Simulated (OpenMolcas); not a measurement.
**VOF3 (SMILES [O]=[V]([F])([F])[F]) at 4 levels**

Aim: a comparison of 4 runs (MP2/pcseg-0, MP2/pcseg-1, MP2/aug-pcseg-1, RI-MP2/pcseg-2) of VOF3. 

Program for the calculation: OpenMolcas 26.06.

### 1 Starting point

The species is VOF3 (5 atoms), meant as a singlet with charge 0. As SMILES, `[O]=[V]([F])([F])[F]`. The coordinates come from a PBE0-D4/def2-TZVP relaxation.

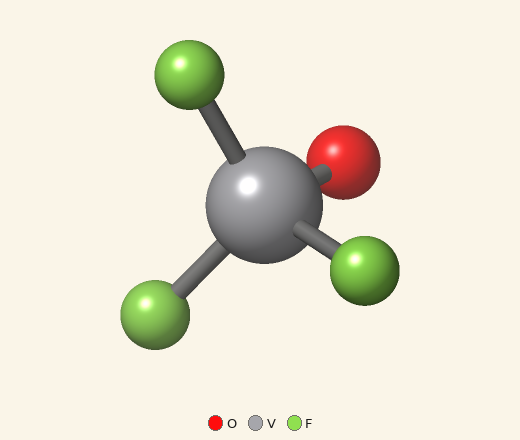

The structure, seen from a chosen angle (oxygen red, vanadium grey, fluorine green).

### 2 A single-point energy at MP2/pcseg-0 (run 1)

File job.inp:

```
&GATEWAY
  BasLib=$CurrDir
  Coord
  5
  bohr
  O      1.08621458    -1.65672289     2.19321614
  V      0.03080254    -0.04610932     0.00907069
  F     -2.62180603     1.48419090     1.05219951
  F     -0.69409641    -2.01085757    -2.45664396
  F      2.29318265     2.09022607    -0.87607703
  Basis=pcseg-0
  Group=NoSym

&SEWARD

&SCF
  PrOrbitals=1 1

&MBPT2
  Frozen=9
```

The basis set pcseg-0 is read from a file made from the Basis Set Exchange's data (not shown).

Command:

```sh
$ export MOLCAS_MEM=1860
$ pymolcas job.inp > job.log
```

What it wrote:

```text
--- Start Module: gateway ---
[...]
--- Stop Module: gateway /rc=_RC_ALL_IS_WELL_ ---
[...]
      Basis functions           60
[...]
--- Start Module: scf ---
[...]
       Convergence after  15 Iterations
[...]
::    Total SCF energy                              -1313.0254505713
[...]
      Total spin, S                                     0.0000000000
[...]
      Total electronic charge=   58.000000
      Total            charge=   -0.000000
[...]
      Dipole Moment (debye):
      Origin of the operator (angstrom)=   -0.0021    0.0037   -0.0332
                   X= -1.8379E-02               Y=  2.7871E-02               Z= -3.8273E-02           Total=  5.0788E-02
      Quadrupole Moment (debye*angstrom):
[...]
--- Stop Module: scf /rc=_RC_ALL_IS_WELL_ ---
[...]
--- Start Module: mbpt2 ---
[...]
WARNING!
Default frozen orbitals as non valence orbitals is overwritten by user input.
Default values:  10
[...]
       Reference weight ( Cref**2 )         =        0.73368
::    Total MBPT2 energy                            -1313.9920565217
[...]
      Total MBPT2 calculations                           0.11      0.13
--- Stop Module: mbpt2 /rc=_RC_ALL_IS_WELL_ ---
[...]
```

Wall time 3.3 s (1 thread of Intel Xeon Platinum 8488C (Sapphire Rapids), shared host); peak memory 0.39 GiB.

### 3 A single-point energy at MP2/pcseg-1 (run 2)

File job.input:

```
>>> EXPORT MOLCAS_PRINT=2

&GATEWAY
 BasLib
 $CurrDir
 Coord
 5
 bohr
 O      1.08621458    -1.65672289     2.19321614
 V      0.03080254    -0.04610932     0.00907069
 F     -2.62180603     1.48419090     1.05219951
 F     -0.69409641    -2.01085757    -2.45664396
 F      2.29318265     2.09022607    -0.87607703
 Basis
 pcseg-1
 Group
 NoSym

&SEWARD

&SCF
 PrOrbitals
 1 1

&MBPT2
 Frozen
 9
```

The basis set pcseg-1 is read from a file made from the Basis Set Exchange's data (not shown).

Command:

```sh
$ export MOLCAS_MEM=1860
$ pymolcas job.input > job.log
```

What it wrote:

```text
--- Start Module: gateway ---
[...]
--- Stop Module: gateway /rc=_RC_ALL_IS_WELL_ ---
[...]
      Basis functions           87
[...]
--- Start Module: scf ---
[...]
       Convergence after  15 Iterations
[...]
::    Total SCF energy                              -1315.8262374798
[...]
      Total spin, S                                     0.0000000000
[...]
      Total electronic charge=   58.000000
      Total            charge=   -0.000000
[...]
      Dipole Moment (debye):
      Origin of the operator (angstrom)=   -0.0021    0.0037   -0.0332
                   X= -1.4087E-02               Y=  2.1330E-02               Z= -2.9478E-02           Total=  3.9017E-02
      Quadrupole Moment (debye*angstrom):
[...]
--- Stop Module: scf /rc=_RC_ALL_IS_WELL_ ---
[...]
--- Start Module: mbpt2 ---
[...]
WARNING!
Default frozen orbitals as non valence orbitals is overwritten by user input.
Default values:  10
[...]
       Reference weight ( Cref**2 )         =        0.70318
::    Total MBPT2 energy                            -1317.0962168853
[...]
      Total MBPT2 calculations                           0.40      0.47
--- Stop Module: mbpt2 /rc=_RC_ALL_IS_WELL_ ---
[...]
```

Wall time 8.7 s (1 thread of Intel Xeon Platinum 8488C (Sapphire Rapids), shared host); peak memory 0.48 GiB.

Run 3 isn't shown in full; the table further down has it.

### 4 The energy at RI-MP2/pcseg-2 (RICD fitting) (run 4)

File job.input:

```
* F3OV RI-MP2
&GATEWAY
BasLib
$CurrDir
Coord
5
bohr
O      1.08621458    -1.65672289     2.19321614
V      0.03080254    -0.04610932     0.00907069
F     -2.62180603     1.48419090     1.05219951
F     -0.69409641    -2.01085757    -2.45664396
F      2.29318265     2.09022607    -0.87607703
Basis
pcseg-2
Group
NoSym
RICD
&SEWARD
&SCF
PrOrbitals
1 1
&MBPT2
Frozen
9
```

The basis set pcseg-2 is read from a file made from the Basis Set Exchange's data (not shown).

Command:

```sh
$ export MOLCAS_MEM=1860
$ pymolcas job.input > job.log
```

What it wrote:

```text
--- Start Module: gateway ---
[...]
--- Stop Module: gateway /rc=_RC_ALL_IS_WELL_ ---
[...]
      Basis functions          176
[...]
--- Start Module: scf ---
[...]
       Convergence after  15 Iterations
[...]
::    Total SCF energy                              -1316.2678106510
[...]
      Total spin, S                                     0.0000000000
[...]
      Total electronic charge=   58.000000
      Total            charge=   -0.000000
[...]
      Dipole Moment (debye):
      Origin of the operator (angstrom)=   -0.0021    0.0037   -0.0332
                   X= -8.2374E-02               Y=  1.2555E-01               Z= -1.7084E-01           Total=  2.2745E-01
      Quadrupole Moment (debye*angstrom):
[...]
--- Stop Module: scf /rc=_RC_ALL_IS_WELL_ ---
[...]
--- Start Module: mbpt2 ---
[...]
WARNING!
Default frozen orbitals as non valence orbitals is overwritten by user input.
Default values:  10
[...]
       Reference weight ( Cref**2 )         =        0.69745
::    Total MBPT2 energy                            -1317.8710827265
[...]
--- Stop Module: mbpt2 /rc=_RC_ALL_IS_WELL_ ---
[...]
```

Run time: 25 s. Hardware: 1 thread of Intel Xeon Platinum 8488C (Sapphire Rapids), shared host; peak memory 0.21 GiB.

### 5 All runs side by side

| run | level | integral approximation | energy (Eh) | dipole moment (D) of the reference | HOMO energy (eV) | LUMO energy (eV) | wall time |
| --- | --- | --- | --- | --- | --- | --- | --- |
| 1 | MP2/pcseg-0 | none | -1313.992057 | 0.05 | -16.44 | -0.62 | 3.3 s |
| 2 | MP2/pcseg-1 | none | -1317.096217 | 0.04 | -16.62 | -0.75 | 8.7 s |
| 3 | MP2/aug-pcseg-1 | none | -1317.186979 | 0.11 | -16.15 | -0.13 | 37 s |
| 4 | RI-MP2/pcseg-2 (RICD fitting) | RICD | -1317.871083 | 0.23 | -16.07 | 0.20 | 25 s |

### 6 Outcome

```
                                          quantity           value
                               run 4: total energy  -1317.87108 Eh
         run 4: dipole moment (mean-field density)          0.23 D
        run 4: HOMO energy (Hartree–Fock orbitals)       -16.07 eV
        run 4: LUMO energy (Hartree–Fock orbitals)         0.20 eV
      run 4: HOMO–LUMO gap (Hartree–Fock orbitals)        16.27 eV
run 4: correlation energy (9 core orbitals frozen)     -1603.3 mEh
```

All runs together took 74 s, the longest 37 s.
